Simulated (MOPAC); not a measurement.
# GeH3ClO3 (SMILES [OH][Ge]([OH])([OH])[Cl]): PM7

Aim: the adiabatic ionisation energy of GeH3ClO3 at PM7, from 2 runs. 

The calculation is run with MOPAC 23.2.5.

9 further runs of the same task are left out: 9 set aside as unsound or not needed.

## (1) The structure to begin with

GeH3ClO3 has 8 atoms, charge 0, and is taken as a singlet. SMILES: `[OH][Ge]([OH])([OH])[Cl]`. All atoms were displaced at random from a relaxed shape. The run starts from this shape.

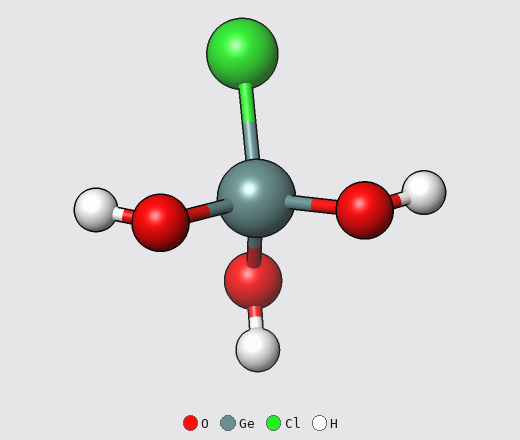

The structure, seen from a chosen angle (oxygen red, germanium teal, chlorine green, hydrogen white).

## (2) A geometry optimisation at PM7

Input file input.mop:

```
PM7 GNORM=0.01 DISP CYCLES=300 PRECISE GRADIENTS EF THREADS=1 AUX(PRECISION=6)
ClGeH3O3 optimise

O     -0.923419     1.195426     0.844968
Ge     0.086438     0.137165    -0.156471
O      1.543222    -0.002352     0.792893
O     -0.669875    -1.392670    -0.459977
Cl     0.442866     0.960451    -2.086930
H     -1.711683     1.467550     0.401285
H      2.232024    -0.491750     0.322857
H     -0.903510    -1.877574     0.336029
```

Launch:

```
$ mopac input.mop
```

input.out, shortened:

```text
MOPAC v23.2.5
PM7 CALCULATION RESULTS
[...]
 *  GNORM      - EXIT WHEN GRADIENT NORM DROPS BELOW 0.010
[...]
           Empirical Formula: H3 O3 Ge Cl  =     8 atoms
      MOLECULAR POINT GROUP   :   C1
[...]
 CYCLE:     1 TIME:   0.008 TIME LEFT:  2.00D  GRAD.:    84.690 HEAT: -192.6270
[...]
 CYCLE:    98 TIME:   0.000 TIME LEFT:  2.00D  GRAD.:     0.002 HEAT: -203.5608
[...]
     SCF FIELD WAS ACHIEVED
[...]
                              SUM =       -203.56077 KCAL/MOL = FINAL HEAT OF FORMATION
          TOTAL ENERGY            =      -1284.31065 EV
          ELECTRONIC ENERGY       =      -3468.30893 EV
          CORE-CORE REPULSION     =       2183.99828 EV
          COSMO AREA              =        118.41 SQUARE ANGSTROMS
          COSMO VOLUME            =        105.95 CUBIC ANGSTROMS
          GRADIENT NORM           =          0.00231          =       0.00082 PER ATOM
          IONIZATION POTENTIAL    =         11.024374 EV
          HOMO LUMO ENERGIES (EV) =        -11.024 -1.383
          NO. OF FILLED LEVELS    =         16
          MOLECULAR WEIGHT        =        159.0649         POINT GROUP:  C3
[...]
                             CARTESIAN COORDINATES
   1    O       -0.799088181     1.188135954     0.728749276
   2   Ge        0.082636549     0.149048225    -0.212474054
   3    O        1.503840157    -0.191721750     0.566686103
   4    O       -0.772887323    -1.258075881    -0.388898647
   5   Cl        0.460740894     0.997034791    -2.059600400
   6    H       -1.641163690     0.930298800     1.084381664
   7    H        1.693290915     0.177136369     1.421141560
   8    H       -0.437080331    -2.079746589    -0.051062469
           Empirical Formula: H3 O3 Ge Cl  =     8 atoms
      MOLECULAR POINT GROUP   :   C3
[...]
              NET ATOMIC CHARGES AND DIPOLE CONTRIBUTIONS
  ATOM NO.   TYPE          CHARGE      No. of ELECS.   s-Pop       p-Pop       d-Pop
    1          O          -0.673665        6.6737     1.73442     4.93924
    2         Ge           0.996556        3.0034     1.07271     1.93073
    3          O          -0.673671        6.6737     1.73442     4.93925
    4          O          -0.673668        6.6737     1.73442     4.93924
    5         Cl          -0.071111        7.0711     1.99119     5.07362     0.00631
    6          H           0.365186        0.6348     0.63481
    7          H           0.365188        0.6348     0.63481
    8          H           0.365187        0.6348     0.63481
 DIPOLE           X         Y         Z       TOTAL
 POINT-CHG.    -0.217    -0.486     1.058     1.185
 HYBRID        -0.183    -0.411     0.895     1.001
 SUM           -0.400    -0.897     1.953     2.186
[...]
 * JOB ENDED NORMALLY *
[...]
```

Wall time 0.6 s (1 thread of Arm Neoverse N1, shared host).

The path in brief:

| step | energy from the first frame kept (eV) | largest force (eV/Å) |
| --- | --- | --- |
| 0 | 0.0000 | 2.2898 |
| 4 | -0.3265 | 0.1776 |
| 8 | -0.3304 | 0.0690 |
| 12 | -0.3326 | 0.0377 |
| 16 | -0.3344 | 0.1109 |
| 20 | -0.3414 | 0.2379 |
| 24 | -0.3463 | 0.0442 |
| 28 | -0.3534 | 0.2502 |
| 32 | -0.3617 | 0.1007 |
| 36 | -0.3652 | 0.1284 |
| 40 | -0.3693 | 0.1415 |
| 44 | -0.3779 | 0.2159 |
| 48 | -0.3845 | 0.0491 |
| 52 | -0.3952 | 0.3846 |
| 56 | -0.4202 | 0.4225 |
| 60 | -0.4419 | 0.4045 |
| 64 | -0.4588 | 0.1346 |
| 68 | -0.4659 | 0.0578 |
| 72 | -0.4682 | 0.0549 |
| 76 | -0.4705 | 0.0803 |
| 80 | -0.4733 | 0.0582 |
| 84 | -0.4737 | 0.0214 |
| 88 | -0.4739 | 0.0116 |
| 92 | -0.4741 | 0.0178 |
| 96 | -0.4741 | 0.0004 |
| 97 | -0.4741 | 0.0001 |

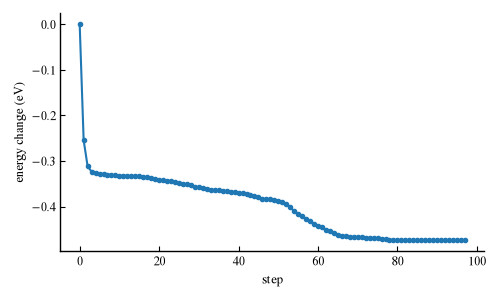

Energy along the run.

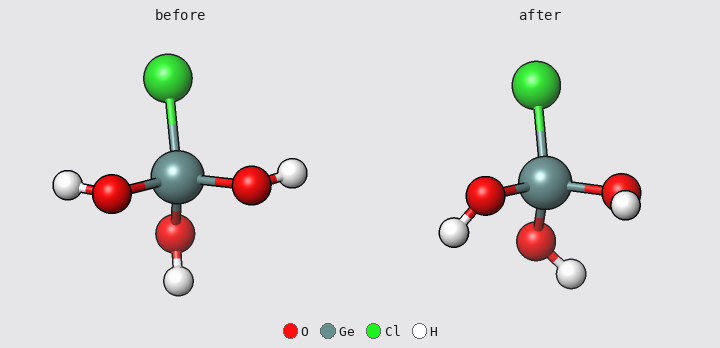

Before and after, at one scale.

After the run. Bond lengths: O1–Ge2 1.656 Å, Ge2–O3 1.656 Å, Ge2–O4 1.656 Å, Ge2–Cl5 2.067 Å, O1–H6 0.950 Å, O3–H7 0.950 Å, O4–H8 0.950 Å. Angles: O1–Ge2–O3 108.6°, O1–Ge2–O4 108.6°, O1–Ge2–Cl5 110.4°, O3–Ge2–O4 108.6°, O3–Ge2–Cl5 110.4°, O4–Ge2–Cl5 110.4°, Ge2–O1–H6 121.0°, Ge2–O3–H7 121.0°, Ge2–O4–H8 121.0°.

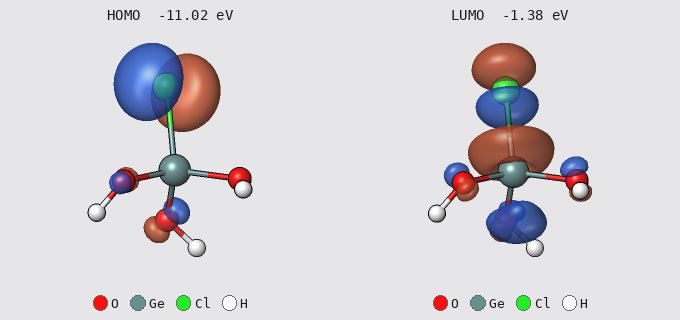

Frontier orbitals of this run, surfaces at ±0.2 Å^-3/2.

## (3) The doublet cation: a geometry optimisation at PM7

Input file clgeh3o3.mop:

```
PM7 CHARGE=1 DOUBLET GNORM=0.05 CYCLES=300 DISP THREADS=1 AUX(PRECISION=6)
ClGeH3O3, PM7

O     -0.799088 +1     1.188136 +1     0.728749 +1
Ge     0.082637 +1     0.149048 +1    -0.212474 +1
O      1.503840 +1    -0.191722 +1     0.566686 +1
O     -0.772887 +1    -1.258076 +1    -0.388899 +1
Cl     0.460741 +1     0.997035 +1    -2.059600 +1
H     -1.641164 +1     0.930299 +1     1.084382 +1
H      1.693291 +1     0.177136 +1     1.421142 +1
H     -0.437080 +1    -2.079747 +1    -0.051062 +1
```

Launch:

```
$ mopac clgeh3o3.mop
```

clgeh3o3.out, shortened:

```text
MOPAC v23.2.5
PM7 CALCULATION RESULTS
[...]
 *  GNORM      - EXIT WHEN GRADIENT NORM DROPS BELOW 0.050
[...]
           Empirical Formula: H3 O3 Ge Cl  =     8 atoms
      MOLECULAR POINT GROUP   :   C3
[...]
 CYCLE:     1 TIME:   0.008 TIME LEFT:  2.00D  GRAD.:   110.377 HEAT:  39.56316
[...]
 CYCLE:    44 TIME:   0.000 TIME LEFT:  2.00D  GRAD.:     0.043 HEAT:  28.09848
[...]
     SCF FIELD WAS ACHIEVED
[...]
                              SUM =         28.09848 KCAL/MOL = FINAL HEAT OF FORMATION
          TOTAL ENERGY            =      -1274.26445 EV
          ELECTRONIC ENERGY       =      -3446.57685 EV
          CORE-CORE REPULSION     =       2172.31239 EV
          COSMO AREA              =        119.87 SQUARE ANGSTROMS
          COSMO VOLUME            =        108.21 CUBIC ANGSTROMS
          GRADIENT NORM           =          0.04263          =       0.01507 PER ATOM
          IONIZATION POTENTIAL    =         16.323381 EV
          ALPHA SOMO LUMO (EV)    =        -16.489 -6.828
          BETA  SOMO LUMO (EV)    =        -16.323 -8.945
          NO. OF ALPHA ELECTRONS  =         16
          NO. OF BETA  ELECTRONS  =         15
          MOLECULAR WEIGHT        =        159.0649         POINT GROUP:  C1
[...]
              NET ATOMIC CHARGES AND DIPOLE CONTRIBUTIONS
  ATOM NO.   TYPE          CHARGE      No. of ELECS.   s-Pop       p-Pop       d-Pop
    1          O          -0.598963        6.5990     1.73857     4.86039
    2         Ge           1.211786        2.7882     1.05137     1.73684
    3          O          -0.600553        6.6006     1.74067     4.85988
    4          O          -0.611783        6.6118     1.73851     4.87327
    5         Cl           0.383506        6.6165     1.99387     4.61527     0.00735
    6          H           0.404721        0.5953     0.59528
    7          H           0.405070        0.5949     0.59493
    8          H           0.406216        0.5938     0.59378
 DIPOLE           X         Y         Z       TOTAL
 POINT-CHG.     0.054     0.193    -0.516     0.554
 HYBRID        -0.096    -0.200     0.412     0.468
 SUM           -0.042    -0.007    -0.104     0.113
[...]
                    (S**2)  =    0.751085
[...]
 * JOB ENDED NORMALLY *
[...]
```

It took 0.28 s on 1 thread of Arm Neoverse N1, shared host.

Steps, from the record of the run:

| step | energy from the first frame kept (eV) | largest force (eV/Å) |
| --- | --- | --- |
| 0 | 0.0000 | 3.6441 |
| 2 | -0.2189 | 1.9254 |
| 4 | -0.3283 | 1.0009 |
| 6 | -0.3754 | 0.4798 |
| 8 | -0.4633 | 0.3857 |
| 10 | -0.4795 | 0.2435 |
| 12 | -0.4870 | 0.1148 |
| 14 | -0.4924 | 0.1250 |
| 16 | -0.4950 | 0.0692 |
| 18 | -0.4961 | 0.0428 |
| 20 | -0.4965 | 0.0284 |
| 22 | -0.4968 | 0.0328 |
| 24 | -0.4970 | 0.0201 |
| 26 | -0.4971 | 0.0057 |
| 28 | -0.4970 | 0.0246 |
| 30 | -0.4971 | 0.0076 |
| 32 | -0.4971 | 0.0036 |
| 34 | -0.4971 | 0.0025 |
| 36 | -0.4971 | 0.0045 |
| 38 | -0.4971 | 0.0017 |
| 40 | -0.4972 | 0.0028 |
| 42 | -0.4972 | 0.0012 |
| 43 | -0.4972 | 0.0012 |

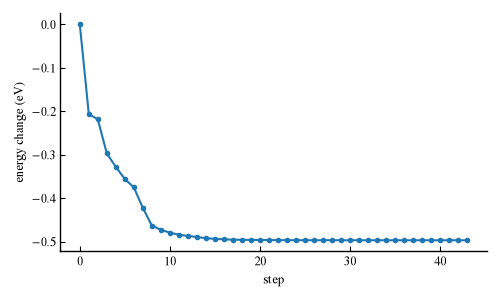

Energy along the run.

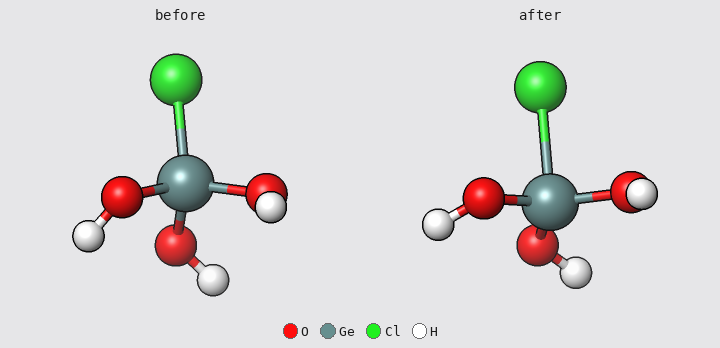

Before and after, at one scale.

After the run. Bond lengths: O1–Ge2 1.608 Å, Ge2–O3 1.611 Å, Ge2–O4 1.611 Å, Ge2–Cl5 2.304 Å, O1–H6 0.976 Å, O3–H7 0.977 Å, O4–H8 0.975 Å. Angles: O1–Ge2–O3 117.2°, O1–Ge2–O4 118.2°, O1–Ge2–Cl5 99.1°, O3–Ge2–O4 120.1°, O3–Ge2–Cl5 96.3°, O4–Ge2–Cl5 95.7°, Ge2–O1–H6 123.0°, Ge2–O3–H7 122.4°, Ge2–O4–H8 123.1°.

## (4) What came out

Level: PM7.

```
                                                               quantity            value
                                    run 1, PM7: total energy at the end     -47.19755 Eh
                                              run 1, PM7: dipole moment           2.19 D
                                                run 1, PM7: HOMO energy        -11.02 eV
                                                run 1, PM7: LUMO energy         -1.38 eV
                                              run 1, PM7: HOMO–LUMO gap          9.64 eV
                                          run 1, PM7: dispersion energy     -1.57 kJ/mol
                                          run 1, PM7: heat of formation  -203.6 kcal/mol
                                doublet cation: total energy at the end     -46.82835 Eh
                             doublet cation: HOMO energy (over α and β)        -16.32 eV
                             doublet cation: LUMO energy (over α and β)         -8.95 eV
                                      doublet cation: dispersion energy     -1.62 kJ/mol
                                      doublet cation: heat of formation    28.1 kcal/mol
                                                   doublet cation: ⟨S²⟩            0.751
adiabatic ionisation energy (to the doublet cation, no zero-point term)        10.046 eV
```

**Reading.** The adiabatic ionisation energy (to the doublet cation, no zero-point term) is 10.05 eV (969 kJ/mol). The optimisation (run 1, PM7) took 97 steps and changed the energy by -0.474 eV. The optimisation (doublet cation) took 43 steps and changed the energy by -0.497 eV.
